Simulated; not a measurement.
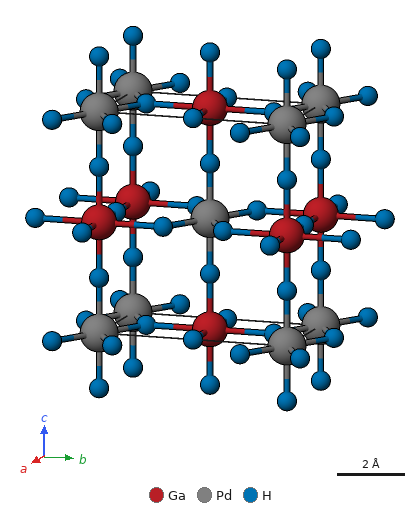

Crystalline GaH5Pd (built on the AlCrF5-71 type type), before the relaxation. A ball-and-stick model of the conventional cell (2 times the calculation's cell), seen slightly off an axis. Lengths and directions refer to the drawn axes.

These are results of an electronic-structure code, DFT, r2SCAN+rVV10, plane waves, PAW, not measurements.

The input:
```yaml
crystal:
  lattice:
    - [-1.5807085037, 2.9626530624, 3.3795972608]
    - [1.5807085037, -2.9626530624, 3.3795972608]
    - [1.5807085037, 2.9626530624, -3.3795972608]
  atoms:
    - { symbol: Ga, position: [0.5, 0.5, 0.0] }
    - { symbol: Pd, position: [0.0, 0.0, 0.0] }
    - { symbol: H, position: [0.8400722719, 0.5, 0.3400722719] }
    - { symbol: H, position: [0.1599277281, 0.5, 0.6599277281] }
    - { symbol: H, position: [0.2493305647, 0.2493305647, 0.0] }
    - { symbol: H, position: [0.7506694353, 0.7506694353, 0.0] }
    - { symbol: H, position: [0.5, 0.0, 0.5] }
kpoints:
  mp_grid: { grid: [8, 8, 8] }
hamiltonian:
  xc: r2scan
  dispersion: rvv10
scf:
  occupations: { method: fermi_dirac, width: 0.03 }
relax:
  f_tol: 0.01
  cell: {}
  max_steps: 120
```

Command:
```bash
dft run input.yaml --threads 4 --pin off --max-ram 4608MiB --backend cpu --events-out ev --progress --plain --runs-dir out
```

Predict the outcome.

After 3 accepted moves (4 points after the start) the energy has fallen by 5.4 meV per cell of the calculation. Largest force component: 0.13 eV/Å at the start, 0.0022 eV/Å at the end. Pressure: −0.46 GPa at the start and 0.00 GPa at the end. The SCF was repeated once at an unchanged geometry on a basis and grid sized afresh for the cell, which shifted the energy by 0.4 meV per cell of the calculation at most. The largest moves relative to the cell, 0.026 Å, are those of H3 and H4. H4 goes along +b. Ga and Pd stay in place. The drawn cell changes as follows: a 3.161 → 3.156 Å (−0.2 %), b 5.925 → 5.909 Å (−0.3 %), c 6.759 → 6.731 Å (−0.4 %); the volume changes by −0.9 %. Near-neighbour distances that change, for instance: Ga1–H3 2.015 → 1.984 Å, Ga1–H5 1.694 → 1.679 Å, Pd2–H3 1.843 → 1.853 Å. The space group stays Immm (No. 71). Cost: 33 s on 4 threads of Arm Neoverse V1, with other jobs on the host, peak memory 0.8 GiB.

Step by step:

```json
{"step": "0", "E − E(0), meV/atom": "0.00", "largest force component, eV/Å": "0.1333", "pressure, GPa": "-0.46", "volume, Å³/atom": "9.044", "note": ""}
{"step": "1", "E − E(0), meV/atom": "-0.79", "largest force component, eV/Å": "0.0229", "pressure, GPa": "-0.11", "volume, Å³/atom": "8.981", "note": ""}
{"step": "2", "E − E(0), meV/atom": "-0.83", "largest force component, eV/Å": "0.0107", "pressure, GPa": "0.02", "volume, Å³/atom": "8.963", "note": ""}
{"step": "3", "E − E(0), meV/atom": "-0.83", "largest force component, eV/Å": "0.0022", "pressure, GPa": "0.00", "volume, Å³/atom": "8.966", "note": ""}
{"step": "4", "E − E(0), meV/atom": "-0.78", "largest force component, eV/Å": "0.0022", "pressure, GPa": "0.00", "volume, Å³/atom": "8.966", "note": "same geometry, new basis"}
```

Final geometry:

```
Ga Pd H
1.0
    -1.57785    2.95453    3.36570
     1.57785   -2.95453    3.36570
     1.57785    2.95453   -3.36570
Ga Pd H
1 1 5
Direct
  0.50000 0.50000 0.00000
  0.00000 0.00000 0.00000
  0.83573 0.50000 0.33573
  0.16427 0.50000 0.66427
  0.25056 0.25056 0.00000
  0.74944 0.74944 0.00000
  0.50000 0.00000 0.50000
```
